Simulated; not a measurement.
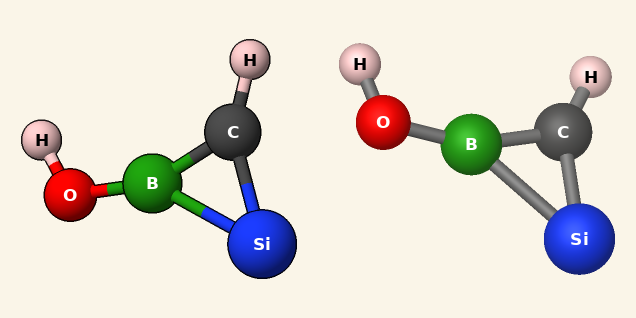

The same structure drawn twice, from different directions.

Charge 0, doublet. The computed structure is the end point of a PBE0-D4/def2-TZVP optimisation. No frequency run is at hand to confirm it as a minimum.

Give the formula.

CH2BOSi, 6 atoms: 1 carbon, 2 hydrogen, 1 boron, 1 oxygen and 1 silicon.

How many atoms are distinct by symmetry?

6: 1 B, 1 O, 1 C, 1 Si, 1 H, 1 H.

Give the symmetry (Schoenflies symbol).

Cs.

How many bonds of each kind are drawn?

1 B–O, 1 B–Si, 1 O–H, 1 C–Si, 1 C–B, 1 C–H. Sticks follow a distance rule.

The parts below concern this one geometry. Atoms keep their numbers from picture to picture.

**Shape**

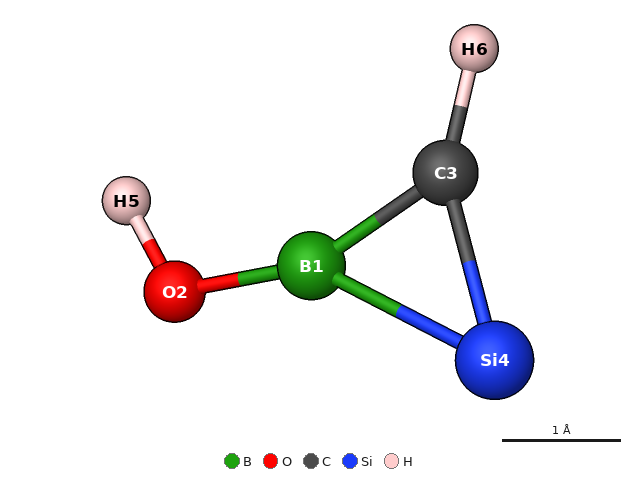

Numbered structure. No frequency run is at hand to confirm it as a minimum.

Which atoms are bonded, and how long are the bonds?

```tsv
bond	length (Å)
B1–O2	1.335
B1–C3	1.467
B1–Si4	2.053
O2–H5	0.962
C3–Si4	1.745
C3–H6	1.085
```

**Electronic properties**

No frequency run is at hand to confirm it as a minimum. Properties computed with UKS PBE0-D4/def2-TZVPP.

Estimate the HOMO energy (Kohn–Sham orbital).

−6.16 eV.

Estimate the ⟨S²⟩ of the determinant.

0.762.

**Dipole moment**

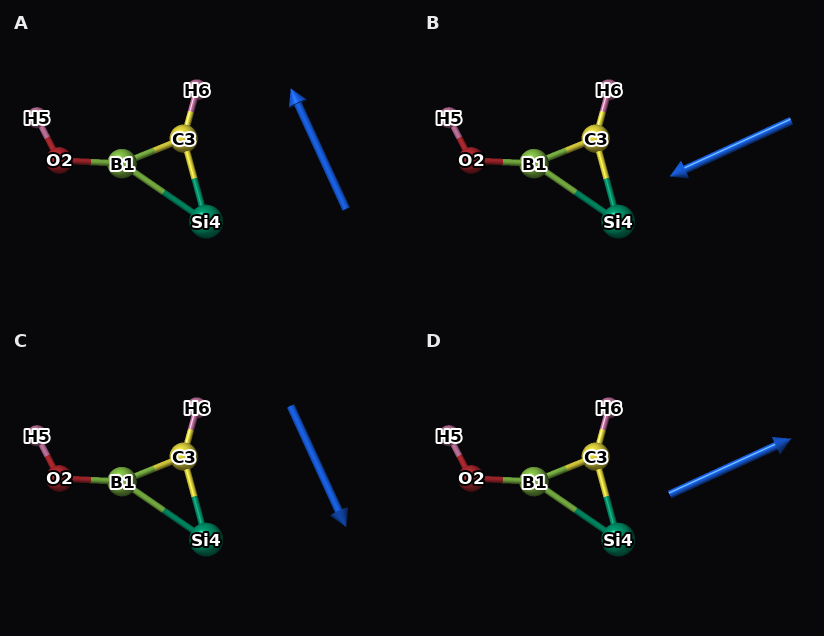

The same molecule four times, each with an arrow. No frequency run is at hand to confirm it as a minimum. Level of theory: UKS PBE0-D4/def2-TZVP.

Which arrow points along the dipole moment, from the negative to the positive end?

A. The dipole moment is 2.02 D; it points from the side of Si4 to the side of H5 (the outermost atoms at the two ends).

**Charges**

The questions are on Mulliken charges. No frequency run is at hand to confirm it as a minimum. Method: UKS PBE0-D4/def2-TZVP.

Which atom carries the highest charge (most positive or least negative)?

H5 (0.34 e).

And the lowest?

O2 (−0.38 e).

List the Mulliken charges.

```tsv
atom	value (e)
B1	0.14
O2	−0.38
C3	−0.29
Si4	0.04
H5	0.34
H6	0.14
```

Mulliken values depend strongly on the basis set and can even reverse the polarity of a bond.

Wall-clock times with 6 atoms in the input: PBE0-D4/def2-TZVPP, 4.3 s; PBE0-D4/def2-TZVP, 31 s. They ran on 2 threads of Arm Neoverse V2. Launch command: `dft run in.yaml --threads 2 --pin off --events-out ev --progress --plain --max-ram 4352MiB`. This isn't a like-for-like benchmark. The hosts were shared, so the times are rough. The program was a development build.
